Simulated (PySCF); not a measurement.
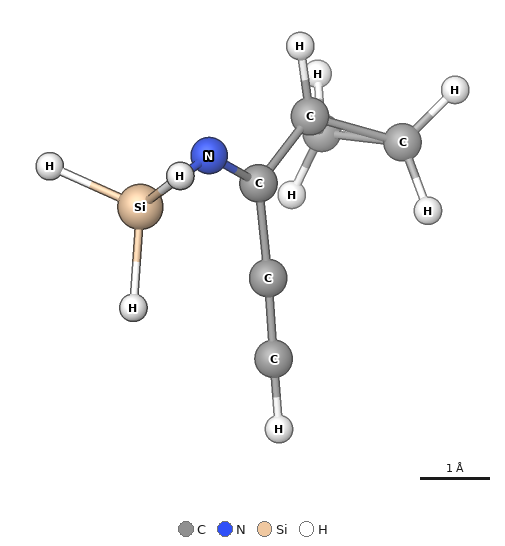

*The input geometry (ball-and-stick view, seen at a tilt).*

Bond lengths as drawn: C–C 1.20 to 1.51 Å, C–H 1.05 to 1.08 Å, C–N 1.26 Å, H–Si 1.46 to 1.47 Å and N–Si 1.71 Å.

**NMR shielding calculation, with input and output: C6H9NSi**

System: C6H9NSi.
Method: GIAO KT3/IGLO-II NMR shielding, non-relativistic, gas phase (PySCF 2.14.0).

Some settings of this run were made unusual or wrong on purpose. The geometry comes from this level: GFN2-xTB.

### Input
```
{"job": {"kind": "nmr", "xc": "KT3", "basis": "IGLO-II", "pop": false, "grid": 0, "scf": {"max_cycle": 71}}, "charge": 0, "multiplicity": 1}
C      0.750641     1.930395     1.565822
C      0.485611     0.965125     0.901417
C      0.242496    -0.187202     0.093036
N      1.147492    -0.801478    -0.540717
Si     2.837828    -0.621457    -0.736153
C     -1.154037    -0.654685     0.019843
C     -2.058780    -0.511426     1.219547
C     -2.281937     0.348937     0.026442
H      0.970144     2.774828     2.150968
H      3.503960     0.469330    -0.011757
H      2.991421    -0.425560    -2.177055
H      3.363911    -1.908499    -0.284660
H     -1.265842    -1.536900    -0.597267
H     -2.749534    -1.315913     1.420426
H     -1.642117    -0.055101     2.105003
H     -2.018726     1.394023     0.095091
H     -3.129529     0.147612    -0.610435
```

The first line tells a small driver script what to run in PySCF; the rest is the geometry in Å.

Hardware: 1 CPU thread, shared host.

Launched with:
```bash
OMP_NUM_THREADS=1 python <driver script> task.json out
```

### What the program printed
```
final grid: 14784 points
cycle   1  E = -585.2030936995  dE =  9.650e-01  |g| = 6.714e-01  |ddm| = 3.477e+00
cycle   2  E = -584.9065357113  dE =  2.966e-01  |g| = 1.261e+00  |ddm| = 1.955e+00
cycle   3  E = -585.2616650098  dE = -3.551e-01  |g| = 4.399e-01  |ddm| = 1.631e+00
cycle   4  E = -585.3115289131  dE = -4.986e-02  |g| = 9.445e-02  |ddm| = 3.903e-01
cycle   5  E = -585.3117972945  dE = -2.684e-04  |g| = 8.812e-02  |ddm| = 1.114e-01
cycle   6  E = -585.3137151574  dE = -1.918e-03  |g| = 2.160e-02  |ddm| = 6.953e-02
cycle   7  E = -585.3138251793  dE = -1.100e-04  |g| = 5.383e-03  |ddm| = 2.068e-02
cycle   8  E = -585.3138335521  dE = -8.373e-06  |g| = 8.610e-04  |ddm| = 6.435e-03
cycle   9  E = -585.3138337805  dE = -2.284e-07  |g| = 2.420e-04  |ddm| = 1.173e-03
cycle  10  E = -585.3138337913  dE = -1.074e-08  |g| = 1.239e-04  |ddm| = 3.212e-04
cycle  11  E = -585.3138337951  dE = -3.799e-09  |g| = 2.425e-05  |ddm| = 1.472e-04
cycle  12  E = -585.3138337952  dE = -1.387e-10  |g| = 3.204e-06  |ddm| = 2.623e-05
converged SCF energy = -585.3138337952

GIAO shielding tensors (ppm)
atom      isotropic    diamagn.    paramagn.     s11        s22        s33       span
  0 C      117.369     268.028    -150.659     63.830     72.770    215.506    151.676
  1 C      121.791     273.112    -151.321     35.757     40.908    288.707    252.949
  2 C       36.792     255.240    -218.449    -46.191     43.819    112.747    158.939
  3 N      -60.467     324.302    -384.768   -337.407   -104.115    260.122    597.529
  4 Si     435.745     887.166    -451.421    396.632    421.404    489.199     92.566
  5 C      163.217     246.869     -83.652    118.490    145.229    225.933    107.443
  6 C      180.118     257.694     -77.575    154.350    178.472    207.533     53.183
  7 C      180.103     256.340     -76.237    154.260    178.481    207.568     53.309
  8 H       29.776      32.741      -2.965     25.181     26.693     37.454     12.272
  9 H       26.774      30.302      -3.528     23.694     26.294     30.333      6.639
 10 H       26.997      29.965      -2.968     24.243     25.741     31.007      6.765
 11 H       26.993      29.578      -2.585     24.213     25.749     31.015      6.802
 12 H       30.269      31.553      -1.284     24.484     28.445     37.878     13.393
 13 H       31.376      30.851       0.526     25.942     27.307     40.879     14.937
 14 H       31.074      32.131      -1.057     25.077     29.789     38.355     13.278
 15 H       31.099      32.468      -1.368     25.128     29.820     38.351     13.223
 16 H       31.389      31.082       0.307     25.961     27.304     40.902     14.941
```

### What the run reported

```tsv
quantity	value
outcome	converged
total energy	−585.313834 hartree
HOMO	−5.77 eV
LUMO	−2.28 eV
dipole moment	2.13 D
isotropic shielding, C	36.8 to 180.1 ppm
isotropic shielding, N	−60.5 ppm
isotropic shielding, Si	435.7 ppm
isotropic shielding, H	26.8 to 31.4 ppm
wall time	26 s
peak memory	0.8 GiB
```

### Diagnosis

Some settings of this run were drawn to be unusual or wrong; see grid = 0. It converged; results that depend on the unusual settings are not reference values.

Hardware: one thread of Arm Neoverse V1. The machine was shared with other jobs.
